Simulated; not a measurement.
# InSi2H7 (SMILES [SiH3][SiH2][InH2]): methods side by side

InSi2H7: 10 atoms, total charge 0, spin state singlet. SMILES: `[SiH3][SiH2][InH2]`. The shape is that of a PBE0-D4/def2-TZVP optimisation.

Each level gives the electronic atomisation energy (eV). The values are calculated. Electronic energies at fixed atoms, without zero-point motion or spin-orbit coupling.

| level | kind | program | value (eV) | CPU time (all runs) |
| --- | --- | --- | --- | --- |
| HF/def2-SVP (core potential) | Hartree–Fock | unnamed code | 19.65 | 3.7 s |
| SVWN5/def2-SVP (core potential) | LDA | unnamed code | 28.69 | 8.9 s |
| BLYP/def2-SVP (core potential) | GGA | unnamed code | 24.96 | 12 s |
| revPBE/def2-SVP (core potential) | GGA | unnamed code | 24.71 | 12 s |
| r2SCAN/def2-SVP (core potential) | meta-GGA | unnamed code | 25.98 | 28 s |
| PBE0/def2-SVP (core potential) | global hybrid | unnamed code | 25.48 | 13 s |
| HSE06/def2-SVP (core potential) | range-separated hybrid | unnamed code | 25.49 | 17 s |
| RPA@PBE0/def2-SVP (core potential) | RPA | unnamed code | 24.28 | 24 s |
| MP2/def2-SVP (core potential) | perturbation theory | unnamed code | 24.03 | 4.5 s |

The values span 19.65 to 28.69 eV. In the correlated wave-function rows the outer d shell of In is correlated, in sets not made for it. CPU times are rough (shared hosts): they show what a rung costs within a factor of a few.

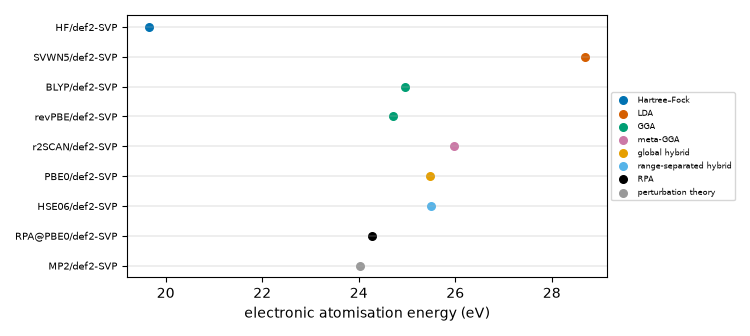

The values of the table, level by level.

Hardware for the timed runs behind this: one thread of Arm Neoverse V1. The machines were shared, and the program was a development build.
